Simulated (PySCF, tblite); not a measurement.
# C3H11FSeSi3: geometry, infrared bands and NMR shifts, part 2 of 2

tblite 0.8.0 and PySCF 2.14.0. Atoms count from 0.

## (3) Infrared spectrum with GFN2-xTB

What the job is given:

```
{"job": {"kind": "ir", "xc": "GFN2-xTB", "basis": "xTB"}, "charge": 0, "multiplicity": 1}
F     -0.516102    -2.262114     1.690219
C     -1.152394    -1.573210     0.715112
C     -0.497573    -1.042387    -0.305547
C     -1.233840    -0.267393    -1.342510
Si    -1.060855     1.628925    -1.114976
Si     1.375367    -1.266758    -0.442096
Se     2.529047     0.514085     0.433164
Si     1.508309     1.005720     2.420685
H     -2.218636    -1.528856     0.894695
H     -0.858211    -0.537034    -2.329956
H     -2.294192    -0.526989    -1.313361
H      0.289688     2.051382    -1.471014
H     -1.367242     1.953029     0.280759
H     -2.037260     2.254983    -2.008313
H      1.804421    -2.478742     0.247559
H      1.751234    -1.250018    -1.853544
H      2.495535     0.763089     3.464967
H      0.335741     0.157719     2.569951
H      1.137159     2.413820     2.339429
```

What it wrote:

```text
mode    cm-1     km/mol
  1     -69.7      0.41
  2      23.8      3.55
  3      31.2      0.37
  4      47.9      0.39
  5      82.2      2.11
  6     102.3      0.60
  7     121.6      1.01
  8     141.2      0.03
  9     181.8      6.43
 10     273.0      1.40
 11     282.8      3.27
 12     342.1     30.02
 13     354.9     23.71
 14     428.7     44.21
 15     451.0     64.87
 16     497.1      8.74
 17     505.7     24.41
 18     525.9     30.11
 19     530.2     30.83
 20     557.1     15.78
 21     596.9     10.52
 22     640.0     42.32
 23     687.2    375.87
 24     733.5      9.47
 25     744.2    125.42
 26     749.3    204.85
 27     757.9    350.76
 28     765.2    230.36
 29     768.3    134.11
 30     777.0    319.24
 31     791.7    225.56
 32     796.5    181.79
 33     801.6    196.99
 34    1061.4    122.82
 35    1121.2     46.22
 36    1179.2     33.81
 37    1209.4     29.99
 38    1273.2      5.41
 39    1466.8      2.96
 40    1678.9     56.22
 41    2251.6    194.10
 42    2265.8    419.40
 43    2280.2    242.54
 44    2292.8    150.80
 45    2302.5    232.98
 46    2307.2    210.51
 47    2311.7    194.91
 48    2340.3    209.72
 49    2962.9     40.84
 50    2981.6     20.25
 51    3048.4     40.82
```

Which atoms move in the most intense modes:

```
cm⁻¹  km/mol                         atoms
 687   375.9            H15 46 %, H14 34 %
 758   350.8  H16 24 %, H18 24 %, H17 21 %
 765   230.4  H18 48 %, H16 24 %, H17 13 %
 777   319.2  H12 30 %, H13 22 %, H11 21 %
 792   225.6            H11 45 %, H13 29 %
2266   419.4                      H13 96 %
2280   242.5                      H15 94 %
2302   233.0                      H18 92 %
```

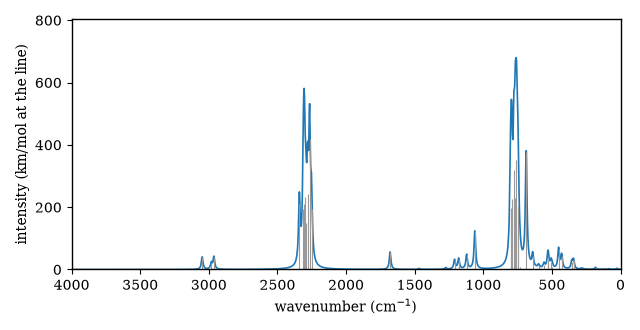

The infrared spectrum from these modes, unscaled. Lines are broadened to a width of 14 cm⁻¹ (Lorentzian).

## (4) Nuclear shieldings: PBE0/pcSseg-1

The job, as its differences from that of step 3:

```diff
@@ -1,2 +1,2 @@
-{"job": {"kind": "ir", "xc": "GFN2-xTB", "basis": "xTB"}, "charge": 0, "multiplicity": 1}
+{"job": {"kind": "nmr", "xc": "PBE0", "basis": "pcSseg-1"}, "charge": 0, "multiplicity": 1}
 F     -0.516102    -2.262114     1.690219
```

Method: GIAO PBE0/pcSseg-1 NMR shielding, non-relativistic, gas phase.

What it wrote:

```text
coarse grid: 74600 points
cycle   1  E = -3489.5589633424  dE = -4.533e-01  |g| = 8.058e-01  |ddm| = 4.094e+00
cycle   2  E = -3489.5362362964  dE =  2.273e-02  |g| = 7.047e-01  |ddm| = 9.269e-01
cycle   3  E = -3489.6087172052  dE = -7.248e-02  |g| = 2.345e-01  |ddm| = 6.455e-01
cycle   4  E = -3489.6196380926  dE = -1.092e-02  |g| = 6.030e-02  |ddm| = 2.174e-01
cycle   5  E = -3489.6203800489  dE = -7.420e-04  |g| = 2.269e-02  |ddm| = 7.330e-02
cycle   6  E = -3489.6204737036  dE = -9.365e-05  |g| = 3.738e-03  |ddm| = 2.133e-02
cycle   7  E = -3489.6204765833  dE = -2.880e-06  |g| = 1.250e-03  |ddm| = 4.669e-03
final grid: 153176 points
cycle   8  E = -3489.6205220353  dE =  1.484e-07  |g| = 1.599e-03  |ddm| = 3.722e-03
cycle   9  E = -3489.6205215367  dE =  4.986e-07  |g| = 2.220e-03  |ddm| = 3.513e-03
cycle  10  E = -3489.6205226525  dE = -1.116e-06  |g| = 2.284e-04  |ddm| = 1.993e-03
cycle  11  E = -3489.6205226608  dE = -8.238e-09  |g| = 2.827e-05  |ddm| = 2.053e-04
cycle  12  E = -3489.6205226609  dE = -1.655e-10  |g| = 9.428e-06  |ddm| = 3.392e-05
converged SCF energy = -3489.6205226609

GIAO shielding tensors (ppm)
atom      isotropic    diamagn.    paramagn.     s11        s22        s33       span
  0 F      274.694     474.522    -199.828    178.334    285.952    359.795    181.461
  1 C       22.856     249.924    -227.068    -81.996     67.147     83.415    165.411
  2 C       65.461     265.930    -200.469    -36.724     67.969    165.138    201.862
  3 C      173.303     250.780     -77.477    159.674    166.998    193.238     33.564
  4 Si     412.419     880.376    -467.957    370.565    408.984    457.709     87.145
  5 Si     384.389     880.594    -496.206    345.329    395.990    411.847     66.518
  6 Se    2404.853    3004.854    -600.001   2214.763   2433.249   2566.548    351.785
  7 Si     409.779     879.870    -470.091    376.766    400.117    452.455     75.689
  8 H       24.410      31.594      -7.183     21.355     23.687     28.189      6.833
  9 H       30.106      30.796      -0.690     25.593     28.625     36.100     10.507
 10 H       29.906      31.245      -1.339     24.908     28.386     36.423     11.515
 11 H       26.953      30.331      -3.378     22.271     28.606     29.980      7.709
 12 H       28.124      31.074      -2.950     25.169     27.712     31.491      6.322
 13 H       27.678      29.272      -1.594     24.013     25.004     34.016     10.003
 14 H       26.024      28.950      -2.926     21.661     24.197     32.214     10.553
 15 H       26.810      29.471      -2.661     22.869     24.813     32.748      9.879
 16 H       26.957      28.405      -1.448     22.124     24.393     34.353     12.229
 17 H       27.138      31.049      -3.911     22.474     27.458     31.484      9.010
 18 H       27.153      29.411      -2.258     22.839     24.953     33.666     10.827
```

Wall time 86 s (1 thread of Arm Neoverse V1, shared host); peak memory 1.1 GiB.

Shifts follow as δ = σ(reference) − σ, with reference shieldings (ppm) from runs at the same level and on the same kind of geometry: ¹H TMS 31.72, ¹³C TMS 186.9, ²⁹Si TMS 349.2, ¹⁹F CFCl3 170.9, ⁷⁷Se Me2Se 1758. The references are single molecules in the gas phase, so shifts against H2O, NH3, PH3, H3PO4 or CFCl3 are not on the usual liquid scales and can be off by tens of ppm. Atoms listed in one row are averaged.

```
        atoms                                  environment  σ (ppm)  δ (ppm)
           C1                                    alkene CH     22.9    164.1
           C2              fully substituted alkene carbon     65.5    121.5
           C3                 allylic sp3 CH2 bonded to Si    173.3     13.6
           H8                     hydrogen on an alkene CH    24.41     7.31
     H14, H15        hydrogen on a silicon bonded to C, Se    26.42     5.30
H16, H17, H18           hydrogen on a silicon bonded to Se    27.08     4.63
H11, H12, H13            hydrogen on a silicon bonded to C    27.58     4.13
      H9, H10  hydrogen on an allylic sp3 CH2 bonded to Si    30.01     1.71
           F0                             vinylic fluorine    274.7   -103.7
          Si5                 silicon bonded to C, Se, 2 H    384.4    -35.2
          Si7                    silicon bonded to Se, 3 H    409.8    -60.6
          Si4                     silicon bonded to C, 3 H    412.4    -63.3
          Se6                      selenium bonded to 2 Si     2405     -647
```

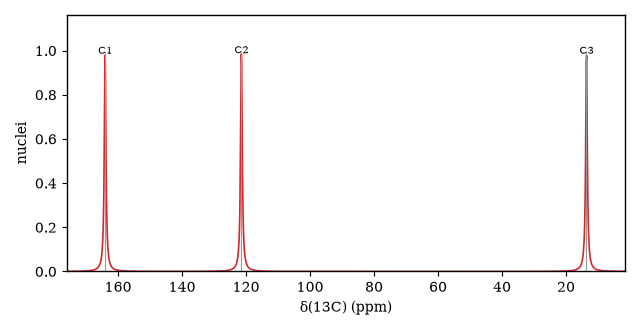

¹³C lines at the computed shifts, without couplings. Lines are broadened to a width of 0.60 ppm (Lorentzian).

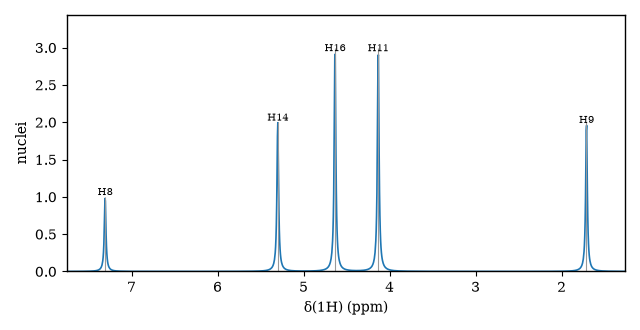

¹H lines at the computed shifts, without couplings. Lines are broadened to a width of 0.02 ppm (Lorentzian).

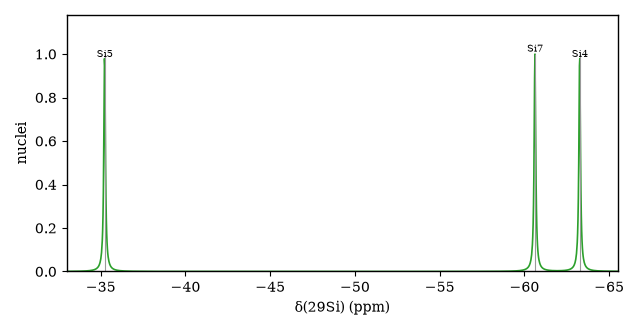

²⁹Si lines at the computed shifts, without couplings. Lines are broadened to a width of 0.11 ppm (Lorentzian).

The run also stored atomic charges by several schemes (e):

```csv
atoms,Mulliken,IAO,Hirshfeld,ESP fit
F0,-0.28,-0.28,-0.08,-0.15
C1,0.32,0.14,0.04,-0.01
C2,-0.60,-0.31,-0.11,-0.09
C3,-0.43,-0.52,-0.15,-0.37
Si4,0.49,0.60,0.31,0.49
Si5,0.73,0.64,0.29,0.25
Se6,-0.63,-0.35,-0.14,-0.31
Si7,0.51,0.50,0.28,0.40
```

IAO charges:

F0 -0.28; C1 0.14; C2 -0.31; C3 -0.52; Si4 0.60; Si5 0.64; Se6 -0.35; Si7 0.50; H8 0.15; H9 0.16; H10 0.15; H11 -0.10; H12 -0.12; H13 -0.12; H14 -0.10; H15 -0.11; H16 -0.11; H17 -0.10; H18 -0.11

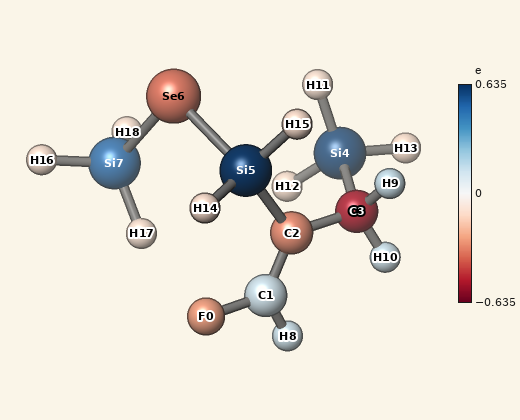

IAO charges, as colours on the atoms.

Mayer bond orders: F0–C1 0.93, C1–C2 1.85, C2–C3 1.03, C3–Si4 0.88, C2–Si5 0.83, Si5–Se6 0.94, Se6–Si7 0.90.

Orbitals, density, ELF and potential are computed afterwards from the orbital file.

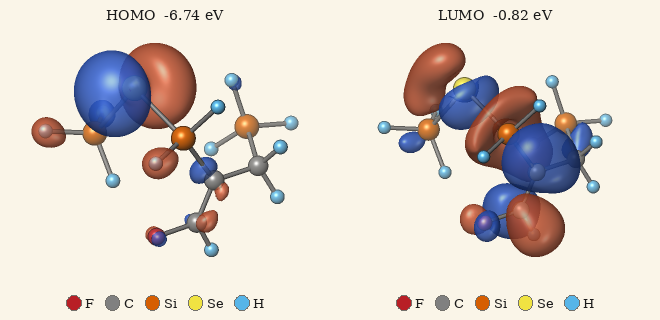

Frontier orbitals at PBE0/pcSseg-1; each surface holds 70 % of the orbital's density, blue and red mark the sign.

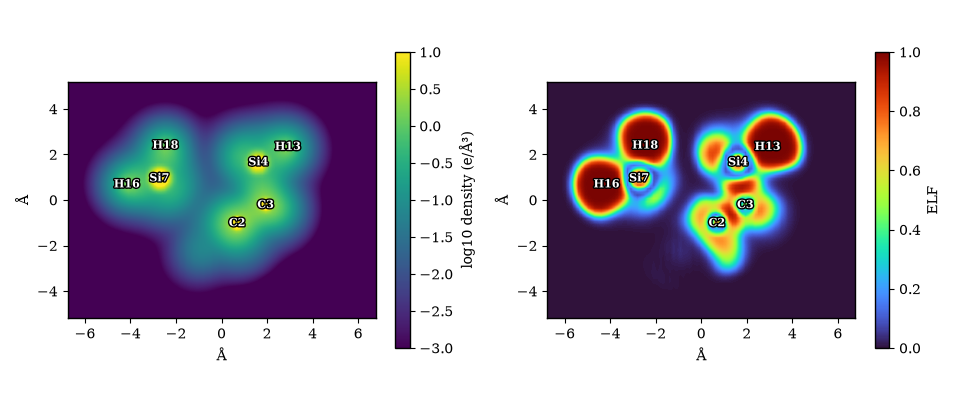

Density (left) and ELF (right) in a plane through or near 7 of the atoms.

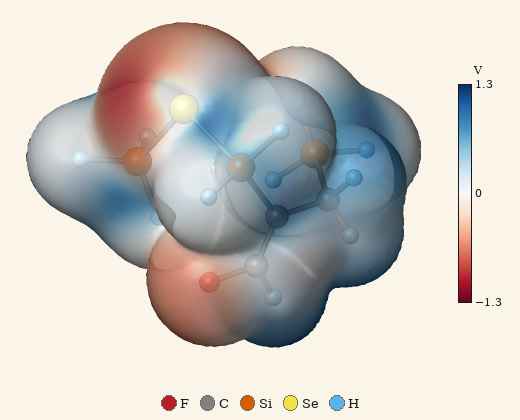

Electrostatic potential on the surface of density 0.002 e/bohr³; red is low, blue high. It runs from -0.83 V near Se6 to 1.30 V near H8.

## (5) Results

This closing draws on all 2 parts.

| quantity | value |
| --- | --- |
| strongest single infrared mode (GFN2-xTB) | 2266 cm⁻¹, 419 km/mol |
| zero-point energy (GFN2-xTB) | 73.5 kcal/mol |
| ¹³C shifts against TMS (PBE0/pcSseg-1) | 164.1, 121.5, 13.6 ppm |
| ¹H shifts against TMS (PBE0/pcSseg-1, means over atoms taken as alike) | 7.31, 5.30, 4.63, 4.13, 1.71 ppm |
| ¹⁹F shifts against CFCl3 (PBE0/pcSseg-1) | -103.7 ppm |
| ²⁹Si shifts against TMS (PBE0/pcSseg-1) | -35.2, -60.6, -63.3 ppm |
| ⁷⁷Se shifts against Me2Se (PBE0/pcSseg-1) | -647 ppm |
| surface potential, least and greatest | -0.83 V and 1.30 V |

What this shows: Over 270 steps the energy fell by 0.294 eV; of the close pairs, C3–Si4 changed most, 1.872 to 1.918 Å. The lowest mode is imaginary (70i cm⁻¹), so the xTB geometry is not a minimum. The strongest single mode, at 2266 cm⁻¹, moves mainly H13. GFN2-xTB is a fitted tight-binding method: band positions and strengths are rough. Its intensities can rank the bands wrongly. H8 (hydrogen on an alkene CH) lies farthest downfield among hydrogen, at 7.31 ppm; attached to an sp2 carbon and in the plane of the double bond. At PBE0/pcSseg-1: The widest tensor belongs to Se6: span 352 ppm, with a paramagnetic part of -600 ppm. At PBE0/pcSseg-1, counted by nearest atom on the grid, the HOMO lies on Se6 74 %, the LUMO on C1 21 %; C2 16 %. Spin-orbit coupling is left out, which matters for shieldings and couplings at and beside the heavy atoms.
